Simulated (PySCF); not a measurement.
# EOM-CCSD calculation of CuF

The run: EOM-CCSD calculation of CuF (Copper monofluoride), SMILES [F][Cu]. Method and program: EOM-CCSD/aug-cc-pVTZ, vertical, frozen core, gas phase (PySCF 2.14.0).

The geometry comes from this level: PBE0-D3(BJ)/def2-SVP.

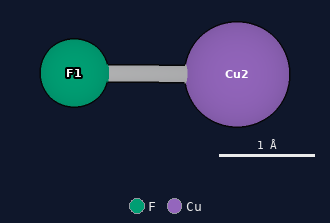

Fig. 1: The structure as given in the input (ball-and-stick view, seen at a tilt; atoms are numbered from 1 in the order of the input). Sticks mark near contacts.

### Summary

```tsv
quantity	value
outcome	converged
Hartree–Fock energy	−1738.454912 hartree
MP2 energy	−1739.660647 hartree
CCSD energy	−1739.534378 hartree
T1 diagnostic	0.035
lowest singlet excitation	2.27 eV
hardware	1 CPU thread, shared host
wall time	32 min
peak memory	2.5 GiB
```

The electronic state found may not be the lowest one.

### Input
```
{"job": {"kind": "eom", "basis": "aug-cc-pVTZ", "nee": 5}, "charge": 0, "multiplicity": 1}
F      0.883841    -0.014612    -0.009341
Cu    -0.865926    -0.017614    -0.004376
```

The first line tells a small driver script what to run in PySCF; the rest is the geometry in Å.

Launch command:
```bash
OMP_NUM_THREADS=1 python <driver script> task.json out
```

### Output
```
E(HF) = -1738.4549119149
E(MP2) = -1739.6606467939
E(CCSD) = -1739.5343775468
T1 diagnostic = 0.0351

EOM-IP-CCSD (eV)   Koopmans (eV)
  10.3459      11.9103
  10.6566      12.6681
  10.6566      12.6681
  11.7649      14.2264
  11.7649      14.2264
  12.9522      15.0845
  12.9522      15.0845
  13.6785      15.5912

EOM-EE-CCSD singlets (eV): 2.2691 2.4136 2.4136 2.9420 2.9420

EOM-EE-CCSD triplets (eV): 1.6570 2.0254
```

Hardware: one thread of Arm Neoverse V2. The machine was shared with other jobs.
